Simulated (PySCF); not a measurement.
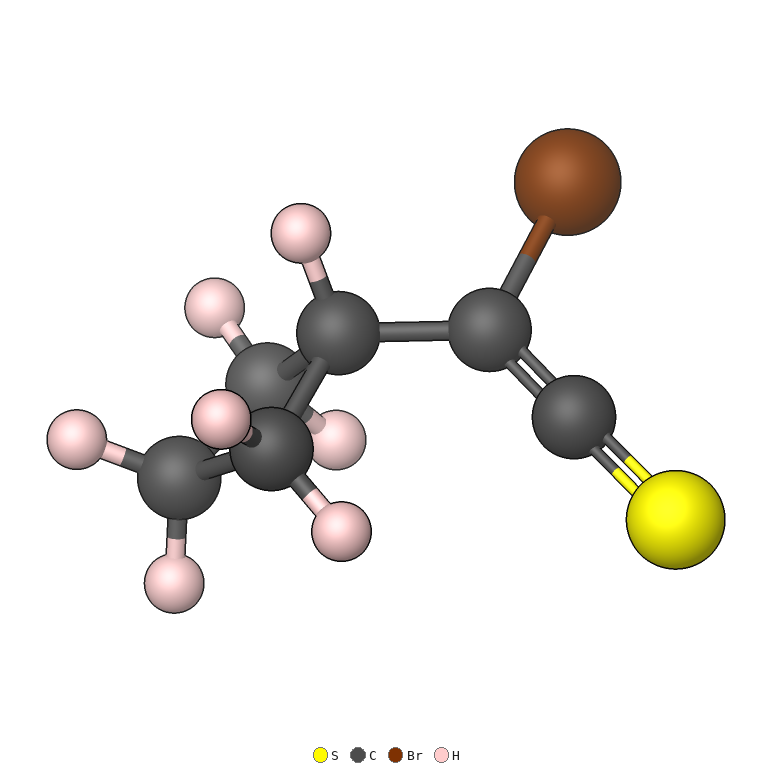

The computed structure is the end point of a GFN2-xTB optimisation. No frequency run is at hand to confirm it as a minimum. Properties computed with B3LYP/def2-SVPD, gas phase (PySCF 2.14.0). Excitations: vertical, linear response.

What does the calculation give?

The species is C6H7BrS (`S=C=C(Br)C1CCC1`).
- dipole moment: 1.93 D
- HOMO energy (Kohn–Sham orbital): −6.16 eV
- LUMO energy (Kohn–Sham orbital): −3.13 eV
- HOMO–LUMO gap: 3.04 eV
- mean static polarisability: 116.9 bohr³
- lowest vertical singlet excitation: 1.75 eV
- its oscillator strength: 0.000
- brightest of the 8 lowest singlets: 5.51 eV
- its oscillator strength: 0.02

The geometry is semi-empirical. Around Br such bond lengths and angles can be off by a tenth of an ångström or more and by several degrees, and values that hang on the shape move with them.

The TDDFT B3LYP/def2-SVPD run behind this (15 atoms in its input) took 80 s on one thread of Intel Xeon at 2.7 GHz, with a peak memory of 0.96 GiB. The host was shared, so the time is rough.
